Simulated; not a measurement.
AlSiH₅Cl₂: molecular dynamics (part 1 of 3)

System: AlSiH₅Cl₂.
Method: RKS PBE/def2-SVP.

It belongs to a series of runs on one base structure; here: dynamics from the highest image of the converged band. Figures and captions count atoms from 1; the log counts them from 0 in places.

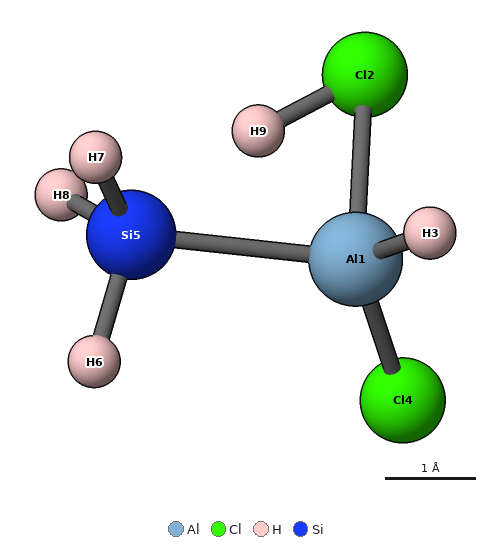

The structure as given in the input (ball-and-stick view, seen at a tilt; atoms are numbered from 1 in the order of the input). Sticks mark near contacts. Bond lengths as drawn: Al–Cl 2.13 to 2.48 Å, Al–H 1.59 Å, Al–Si 2.54 Å, Cl–H 1.44 Å and H–Si 1.51 Å.

Summary:

| quantity | value |
| --- | --- |
| outcome | finished |
| mean temperature over the second half | 1491 K |
| trajectory | 200 steps, 100 fs |
| ensemble | nve |
| temperature in the input | 300.0 K |
| time step | 0.5 fs |
| potential energy (last step) | −39572.8742 eV |
| mean-field energy (last step) | −39572.8742 eV |
| largest force (length of the vector) (last step) | 1.880 eV/Å |
| hardware | 2 threads of Arm Neoverse V1, 24 GiB of memory available, shared host |
| wall time | 5.7 min (CPU time 11 min) |
| peak memory | 0.15 GiB |

So short a trajectory is not equilibrated.

The input:
```yaml
crystal:
  periodic: [false, false, false]
  atoms:
    - { symbol: Al, position_ang: [-0.102455, -0.339859, -0.021411] }
    - { symbol: Cl, position_ang: [-0.017279, 0.522347, 2.302859] }
    - { symbol: H, position_ang: [1.281301, 0.053557, -0.690988] }
    - { symbol: Cl, position_ang: [-1.953469, 0.336422, -0.821411] }
    - { symbol: Si, position_ang: [-0.284359, -2.702625, 0.892087] }
    - { symbol: H, position_ang: [-0.931536, -3.40427, -0.277414] }
    - { symbol: H, position_ang: [1.065135, -3.319995, 1.148231] }
    - { symbol: H, position_ang: [-1.154085, -2.973282, 2.097217] }
    - { symbol: H, position_ang: [-0.209851, -0.848697, 1.921829] }
basis:
  gaussian: { orbitals: def2-SVP }
hamiltonian:
  xc: pbe
md:
  timestep: 0.5
  n_steps: 200
  ensemble: nve
  temperature: 300.0
  initial_velocities: maxwell_boltzmann
  seed: 4664
```

Run as:
```bash
dft run input.yaml --threads 2 --pin off --max-ram 3072MiB --backend cpu --events-out ev --progress --plain --runs-dir out
```

The program's output:
```
Engine: dft, aarch64-unknown-linux-gnu
Functional definition: PBE
  parameter kappa = 0.804
  parameter beta = 0.06672455060314922
  exchange = pbe_x(kappa = kappa, mu = beta*pi^2/3)
  correlation = pbe_c(beta = beta)
1069 factors; their error is unknown
mean field evaluation 1: about -39570.5516 eV, gradient 1.9e1 eV
mean field evaluation 2: about -39570.3278 eV, gradient 2.1e1 eV
mean field evaluation 4: about -39572.0074 eV, gradient 1.1e0 eV
mean field evaluation 8: about -39572.0133 eV, gradient 3.1e-2 eV
mean field evaluation 16: about -39571.9388 eV, gradient 2.7e-5 eV
mean field -39571.93878125 eV, -1454.2419273873 hartree, gradient 2.7e-5 eV, S^2 0.000000; 0 other end points of the search recorded, 0 dependent functions left out
the calculation of the forces begins
reference -39571.93882038 eV, -1454.2419288255 hartree; 33, 33 occupied and 64, 64 virtual orbitals, 1069 factors
md step     0: t =     0.00 fs  T =   300.0 K  F+E_penalty+E_count = -39571.93878125 eV  E_kin = 0.271446 eV  conserved = -39571.66733525 eV  (26 SCF iters)
these checks for a lower state are left out or cut short: starts, cluster_reference, orbital_swaps, neighbouring_geometries, increment
1069 factors; their error is unknown
mean field -39571.93363519 eV, -1454.2417382732 hartree, gradient 1.8e-5 eV, S^2 0.000000; 0 other end points of the search recorded, 0 dependent functions left out
the calculation of the forces begins
reference -39571.93367438 eV, -1454.2417397135 hartree; 33, 33 occupied and 64, 64 virtual orbitals, 1069 factors
md step     1: t =     0.50 fs  T =   294.4 K  F+E_penalty+E_count = -39571.93363519 eV  E_kin = 0.266395 eV  conserved = -39571.66724000 eV  (27 SCF iters)
[... from here on the SCF iterations and repeated set-up lines of each step are left out, up to the last step ...]
md step     2: t =     1.00 fs  T =   278.5 K  F+E_penalty+E_count = -39571.91904568 eV  E_kin = 0.251972 eV  conserved = -39571.66707407 eV  (28 SCF iters)
md step     3: t =     1.50 fs  T =   254.9 K  F+E_penalty+E_count = -39571.89746750 eV  E_kin = 0.230597 eV  conserved = -39571.66687054 eV  (29 SCF iters)
md step     4: t =     2.00 fs  T =   227.0 K  F+E_penalty+E_count = -39571.87200757 eV  E_kin = 0.205349 eV  conserved = -39571.66665854 eV  (29 SCF iters)
md step     5: t =     2.50 fs  T =   198.4 K  F+E_penalty+E_count = -39571.84595145 eV  E_kin = 0.179488 eV  conserved = -39571.66646367 eV  (29 SCF iters)
md step     6: t =     3.00 fs  T =   172.5 K  F+E_penalty+E_count = -39571.82235420 eV  E_kin = 0.156049 eV  conserved = -39571.66630487 eV  (29 SCF iters)
md step     7: t =     3.50 fs  T =   152.0 K  F+E_penalty+E_count = -39571.80372497 eV  E_kin = 0.137530 eV  conserved = -39571.66619523 eV  (29 SCF iters)
md step     8: t =     4.00 fs  T =   138.9 K  F+E_penalty+E_count = -39571.79180724 eV  E_kin = 0.125665 eV  conserved = -39571.66614190 eV  (28 SCF iters)
md step     9: t =     4.50 fs  T =   134.1 K  F+E_penalty+E_count = -39571.78745484 eV  E_kin = 0.121308 eV  conserved = -39571.66614673 eV  (28 SCF iters)
md step    10: t =     5.00 fs  T =   137.5 K  F+E_penalty+E_count = -39571.79059628 eV  E_kin = 0.124389 eV  conserved = -39571.66620709 eV  (28 SCF iters)
md step    11: t =     5.50 fs  T =   148.1 K  F+E_penalty+E_count = -39571.80027562 eV  E_kin = 0.133959 eV  conserved = -39571.66631660 eV  (28 SCF iters)
md step    12: t =     6.00 fs  T =   163.9 K  F+E_penalty+E_count = -39571.81475803 eV  E_kin = 0.148292 eV  conserved = -39571.66646573 eV  (29 SCF iters)
md step    13: t =     6.50 fs  T =   182.4 K  F+E_penalty+E_count = -39571.83169109 eV  E_kin = 0.165049 eV  conserved = -39571.66664200 eV  (27 SCF iters)
md step    14: t =     7.00 fs  T =   200.6 K  F+E_penalty+E_count = -39571.84832021 eV  E_kin = 0.181491 eV  conserved = -39571.66682887 eV  (27 SCF iters)
md step    15: t =     7.50 fs  T =   215.2 K  F+E_penalty+E_count = -39571.86176640 eV  E_kin = 0.194762 eV  conserved = -39571.66700422 eV  (27 SCF iters)
md step    16: t =     8.00 fs  T =   223.5 K  F+E_penalty+E_count = -39571.86937942 eV  E_kin = 0.202237 eV  conserved = -39571.66714261 eV  (28 SCF iters)
md step    17: t =     8.50 fs  T =   223.2 K  F+E_penalty+E_count = -39571.86915361 eV  E_kin = 0.201941 eV  conserved = -39571.66721297 eV  (28 SCF iters)
md step    18: t =     9.00 fs  T =   213.3 K  F+E_penalty+E_count = -39571.86019031 eV  E_kin = 0.193000 eV  conserved = -39571.66719016 eV  (27 SCF iters)
md step    19: t =     9.50 fs  T =   194.6 K  F+E_penalty+E_count = -39571.84309611 eV  E_kin = 0.176039 eV  conserved = -39571.66705711 eV  (28 SCF iters)
md step    20: t =    10.00 fs  T =   169.5 K  F+E_penalty+E_count = -39571.82019983 eV  E_kin = 0.153380 eV  conserved = -39571.66682012 eV  (27 SCF iters)
md step    21: t =    10.50 fs  T =   142.5 K  F+E_penalty+E_count = -39571.79540957 eV  E_kin = 0.128892 eV  conserved = -39571.66651746 eV  (28 SCF iters)
md step    22: t =    11.00 fs  T =   118.7 K  F+E_penalty+E_count = -39571.77359699 eV  E_kin = 0.107382 eV  conserved = -39571.66621504 eV  (28 SCF iters)
md step    23: t =    11.50 fs  T =   103.4 K  F+E_penalty+E_count = -39571.75955738 eV  E_kin = 0.093564 eV  conserved = -39571.66599292 eV  (29 SCF iters)
md step    24: t =    12.00 fs  T =   100.4 K  F+E_penalty+E_count = -39571.75678873 eV  E_kin = 0.090874 eV  conserved = -39571.66591476 eV  (27 SCF iters)
md step    25: t =    12.50 fs  T =   111.1 K  F+E_penalty+E_count = -39571.76651514 eV  E_kin = 0.100511 eV  conserved = -39571.66600456 eV  (28 SCF iters)
md step    26: t =    13.00 fs  T =   133.8 K  F+E_penalty+E_count = -39571.78733141 eV  E_kin = 0.121097 eV  conserved = -39571.66623420 eV  (28 SCF iters)
md step    27: t =    13.50 fs  T =   164.8 K  F+E_penalty+E_count = -39571.81562605 eV  E_kin = 0.149089 eV  conserved = -39571.66653675 eV  (28 SCF iters)
md step    28: t =    14.00 fs  T =   198.7 K  F+E_penalty+E_count = -39571.84660046 eV  E_kin = 0.179768 eV  conserved = -39571.66683295 eV  (28 SCF iters)
md step    29: t =    14.50 fs  T =   230.4 K  F+E_penalty+E_count = -39571.87548797 eV  E_kin = 0.208430 eV  conserved = -39571.66705776 eV  (27 SCF iters)
md step    30: t =    15.00 fs  T =   255.7 K  F+E_penalty+E_count = -39571.89857305 eV  E_kin = 0.231397 eV  conserved = -39571.66717591 eV  (28 SCF iters)
md step    31: t =    15.50 fs  T =   272.5 K  F+E_penalty+E_count = -39571.91377410 eV  E_kin = 0.246593 eV  conserved = -39571.66718104 eV  (28 SCF iters)
md step    32: t =    16.00 fs  T =   280.4 K  F+E_penalty+E_count = -39571.92077070 eV  E_kin = 0.253679 eV  conserved = -39571.66709168 eV  (28 SCF iters)
md step    33: t =    16.50 fs  T =   280.5 K  F+E_penalty+E_count = -39571.92076990 eV  E_kin = 0.253836 eV  conserved = -39571.66693397 eV  (28 SCF iters)
md step    34: t =    17.00 fs  T =   275.6 K  F+E_penalty+E_count = -39571.91609004 eV  E_kin = 0.249349 eV  conserved = -39571.66674073 eV  (28 SCF iters)
md step    35: t =    17.50 fs  T =   268.7 K  F+E_penalty+E_count = -39571.90966838 eV  E_kin = 0.243127 eV  conserved = -39571.66654095 eV  (28 SCF iters)
md step    36: t =    18.00 fs  T =   263.3 K  F+E_penalty+E_count = -39571.90460004 eV  E_kin = 0.238241 eV  conserved = -39571.66635900 eV  (28 SCF iters)
md step    37: t =    18.50 fs  T =   262.5 K  F+E_penalty+E_count = -39571.90374496 eV  E_kin = 0.237532 eV  conserved = -39571.66621312 eV  (28 SCF iters)
md step    38: t =    19.00 fs  T =   268.9 K  F+E_penalty+E_count = -39571.90942685 eV  E_kin = 0.243311 eV  conserved = -39571.66611602 eV  (27 SCF iters)
md step    39: t =    19.50 fs  T =   284.2 K  F+E_penalty+E_count = -39571.92322506 eV  E_kin = 0.257150 eV  conserved = -39571.66607484 eV  (28 SCF iters)
md step    40: t =    20.00 fs  T =   309.2 K  F+E_penalty+E_count = -39571.94585417 eV  E_kin = 0.279761 eV  conserved = -39571.66609308 eV  (28 SCF iters)
md step    41: t =    20.50 fs  T =   343.6 K  F+E_penalty+E_count = -39571.97711058 eV  E_kin = 0.310939 eV  conserved = -39571.66617126 eV  (28 SCF iters)
md step    42: t =    21.00 fs  T =   386.3 K  F+E_penalty+E_count = -39572.01586892 eV  E_kin = 0.349560 eV  conserved = -39571.66630881 eV  (28 SCF iters)
md step    43: t =    21.50 fs  T =   435.0 K  F+E_penalty+E_count = -39572.06010942 eV  E_kin = 0.393605 eV  conserved = -39571.66650402 eV  (28 SCF iters)
md step    44: t =    22.00 fs  T =   486.5 K  F+E_penalty+E_count = -39572.10697459 eV  E_kin = 0.440223 eV  conserved = -39571.66675156 eV  (28 SCF iters)
md step    45: t =    22.50 fs  T =   536.9 K  F+E_penalty+E_count = -39572.15288047 eV  E_kin = 0.485839 eV  conserved = -39571.66704162 eV  (28 SCF iters)
md step    46: t =    23.00 fs  T =   581.7 K  F+E_penalty+E_count = -39572.19372094 eV  E_kin = 0.526369 eV  conserved = -39571.66735176 eV  (28 SCF iters)
md step    47: t =    23.50 fs  T =   616.3 K  F+E_penalty+E_count = -39572.22524322 eV  E_kin = 0.557599 eV  conserved = -39571.66764458 eV  (28 SCF iters)
md step    48: t =    24.00 fs  T =   636.4 K  F+E_penalty+E_count = -39572.24365214 eV  E_kin = 0.575789 eV  conserved = -39571.66786344 eV  (27 SCF iters)
md step    49: t =    24.50 fs  T =   639.4 K  F+E_penalty+E_count = -39572.24647796 eV  E_kin = 0.578539 eV  conserved = -39571.66793882 eV  (27 SCF iters)
md step    50: t =    25.00 fs  T =   625.3 K  F+E_penalty+E_count = -39572.23361287 eV  E_kin = 0.565811 eV  conserved = -39571.66780223 eV  (27 SCF iters)
md step    51: t =    25.50 fs  T =   597.7 K  F+E_penalty+E_count = -39572.20825814 eV  E_kin = 0.540838 eV  conserved = -39571.66741974 eV  (27 SCF iters)
md step    52: t =    26.00 fs  T =   564.2 K  F+E_penalty+E_count = -39572.17731094 eV  E_kin = 0.510484 eV  conserved = -39571.66682702 eV  (27 SCF iters)
md step    53: t =    26.50 fs  T =   535.5 K  F+E_penalty+E_count = -39572.15066929 eV  E_kin = 0.484515 eV  conserved = -39571.66615474 eV  (27 SCF iters)
md step    54: t =    27.00 fs  T =   523.4 K  F+E_penalty+E_count = -39572.13914932 eV  E_kin = 0.473541 eV  conserved = -39571.66560875 eV  (27 SCF iters)
md step    55: t =    27.50 fs  T =   537.1 K  F+E_penalty+E_count = -39572.15134360 eV  E_kin = 0.485945 eV  conserved = -39571.66539842 eV  (27 SCF iters)
md step    56: t =    28.00 fs  T =   580.1 K  F+E_penalty+E_count = -39572.19050982 eV  E_kin = 0.524874 eV  conserved = -39571.66563579 eV  (27 SCF iters)
md step    57: t =    28.50 fs  T =   648.4 K  F+E_penalty+E_count = -39572.25294824 eV  E_kin = 0.586678 eV  conserved = -39571.66627043 eV  (27 SCF iters)
md step    58: t =    29.00 fs  T =   731.3 K  F+E_penalty+E_count = -39572.32880870 eV  E_kin = 0.661704 eV  conserved = -39571.66710506 eV  (25 SCF iters)
md step    59: t =    29.50 fs  T =   814.7 K  F+E_penalty+E_count = -39572.40508353 eV  E_kin = 0.737199 eV  conserved = -39571.66788498 eV  (27 SCF iters)
md step    60: t =    30.00 fs  T =   885.3 K  F+E_penalty+E_count = -39572.46947712 eV  E_kin = 0.801074 eV  conserved = -39571.66840354 eV  (27 SCF iters)
md step    61: t =    30.50 fs  T =   933.9 K  F+E_penalty+E_count = -39572.51360649 eV  E_kin = 0.845042 eV  conserved = -39571.66856467 eV  (27 SCF iters)
md step    62: t =    31.00 fs  T =   957.3 K  F+E_penalty+E_count = -39572.53457821 eV  E_kin = 0.866194 eV  conserved = -39571.66838373 eV  (27 SCF iters)
md step    63: t =    31.50 fs  T =   958.1 K  F+E_penalty+E_count = -39572.53484745 eV  E_kin = 0.866892 eV  conserved = -39571.66795583 eV  (27 SCF iters)
md step    64: t =    32.00 fs  T =   943.2 K  F+E_penalty+E_count = -39572.52082906 eV  E_kin = 0.853421 eV  conserved = -39571.66740790 eV  (27 SCF iters)
md step    65: t =    32.50 fs  T =   921.8 K  F+E_penalty+E_count = -39572.50093533 eV  E_kin = 0.834069 eV  conserved = -39571.66686661 eV  (27 SCF iters)
md step    66: t =    33.00 fs  T =   903.1 K  F+E_penalty+E_count = -39572.48360019 eV  E_kin = 0.817170 eV  conserved = -39571.66643055 eV  (27 SCF iters)
md step    67: t =    33.50 fs  T =   894.7 K  F+E_penalty+E_count = -39572.47570372 eV  E_kin = 0.809545 eV  conserved = -39571.66615850 eV  (27 SCF iters)
md step    68: t =    34.00 fs  T =   901.3 K  F+E_penalty+E_count = -39572.48160690 eV  E_kin = 0.815541 eV  conserved = -39571.66606571 eV  (27 SCF iters)
md step    69: t =    34.50 fs  T =   924.7 K  F+E_penalty+E_count = -39572.50284420 eV  E_kin = 0.836711 eV  conserved = -39571.66613338 eV  (27 SCF iters)
md step    70: t =    35.00 fs  T =   963.8 K  F+E_penalty+E_count = -39572.53835933 eV  E_kin = 0.872037 eV  conserved = -39571.66632215 eV  (27 SCF iters)
md step    71: t =    35.50 fs  T =  1015.1 K  F+E_penalty+E_count = -39572.58508527 eV  E_kin = 0.918499 eV  conserved = -39571.66658615 eV  (27 SCF iters)
md step    72: t =    36.00 fs  T =  1074.0 K  F+E_penalty+E_count = -39572.63865410 eV  E_kin = 0.971770 eV  conserved = -39571.66688386 eV  (27 SCF iters)
md step    73: t =    36.50 fs  T =  1134.9 K  F+E_penalty+E_count = -39572.69407429 eV  E_kin = 1.026893 eV  conserved = -39571.66718100 eV  (27 SCF iters)
md step    74: t =    37.00 fs  T =  1192.3 K  F+E_penalty+E_count = -39572.74630945 eV  E_kin = 1.078860 eV  conserved = -39571.66744946 eV  (27 SCF iters)
md step    75: t =    37.50 fs  T =  1241.2 K  F+E_penalty+E_count = -39572.79077127 eV  E_kin = 1.123107 eV  conserved = -39571.66766461 eV  (27 SCF iters)
md step    76: t =    38.00 fs  T =  1277.6 K  F+E_penalty+E_count = -39572.82376752 eV  E_kin = 1.155967 eV  conserved = -39571.66780032 eV  (27 SCF iters)
md step    77: t =    38.50 fs  T =  1298.7 K  F+E_penalty+E_count = -39572.84293425 eV  E_kin = 1.175100 eV  conserved = -39571.66783440 eV  (25 SCF iters)
md step    78: t =    39.00 fs  T =  1304.0 K  F+E_penalty+E_count = -39572.84760102 eV  E_kin = 1.179850 eV  conserved = -39571.66775125 eV  (27 SCF iters)
md step    79: t =    39.50 fs  T =  1294.7 K  F+E_penalty+E_count = -39572.83900837 eV  E_kin = 1.171456 eV  conserved = -39571.66755223 eV  (27 SCF iters)
md step    80: t =    40.00 fs  T =  1274.3 K  F+E_penalty+E_count = -39572.82025616 eV  E_kin = 1.152994 eV  conserved = -39571.66726204 eV  (27 SCF iters)
md step    81: t =    40.50 fs  T =  1247.7 K  F+E_penalty+E_count = -39572.79590930 eV  E_kin = 1.128983 eV  conserved = -39571.66692582 eV  (27 SCF iters)
md step    82: t =    41.00 fs  T =  1220.9 K  F+E_penalty+E_count = -39572.77128498 eV  E_kin = 1.104685 eV  conserved = -39571.66659971 eV  (27 SCF iters)
md step    83: t =    41.50 fs  T =  1199.4 K  F+E_penalty+E_count = -39572.75154242 eV  E_kin = 1.085198 eV  conserved = -39571.66634447 eV  (27 SCF iters)
md step    84: t =    42.00 fs  T =  1187.5 K  F+E_penalty+E_count = -39572.74072736 eV  E_kin = 1.074517 eV  conserved = -39571.66621046 eV  (27 SCF iters)
md step    85: t =    42.50 fs  T =  1187.8 K  F+E_penalty+E_count = -39572.74097023 eV  E_kin = 1.074743 eV  conserved = -39571.66622732 eV  (27 SCF iters)
```
